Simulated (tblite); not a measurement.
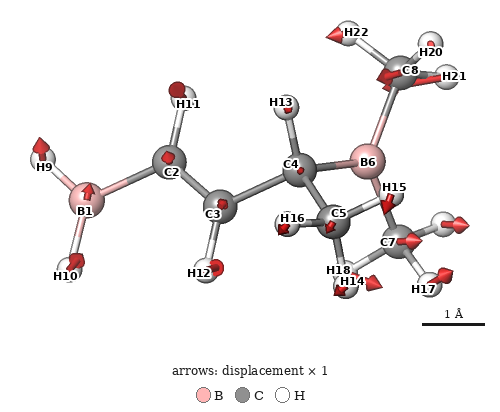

A relaxation of C6H14B2. The starting structure is drawn; red arrows show the displacements, at their true length. The two geometries are superimposed by the best rigid fit.

A ball-and-stick model, seen from a free direction.

Computed with tblite 0.8.0, GFN2-xTB geometry optimisation, gas phase. 

**Atoms of which element are displaced furthest, and by how much?**

Hydrogen: up to 1.23 Å, against 0.55 Å for carbon.

**What happened in the run?**

The energy falls by 0.244 eV in 239 geometry steps. The largest move after the best rigid fit is that of an H atom, 1.23 Å. By element the largest moves are H 1.23 Å, C 0.55 Å, B 0.29 Å. Near-neighbour distances that change, for instance: B–C 1.574 → 1.530 Å, C–H 1.115 → 1.088 Å, B–C 1.599 → 1.575 Å, C–C 1.512 → 1.494 Å. Bond angles that change, for instance: C–C–B 111.5° → 102.2°, C–C–C 120.8° → 126.2°, C–C–B 110.9° → 115.8°. Among other motions, groups turn about B–C by about 45°, B–C by about 30°, C–C by about 20°.

The GFN2-xTB geometry optimisation behind this (22 atoms in its input) took 2.9 s (wall time) on one thread of Arm Neoverse N1, with a peak memory of 0.18 GiB. The host was shared, so the time is rough.
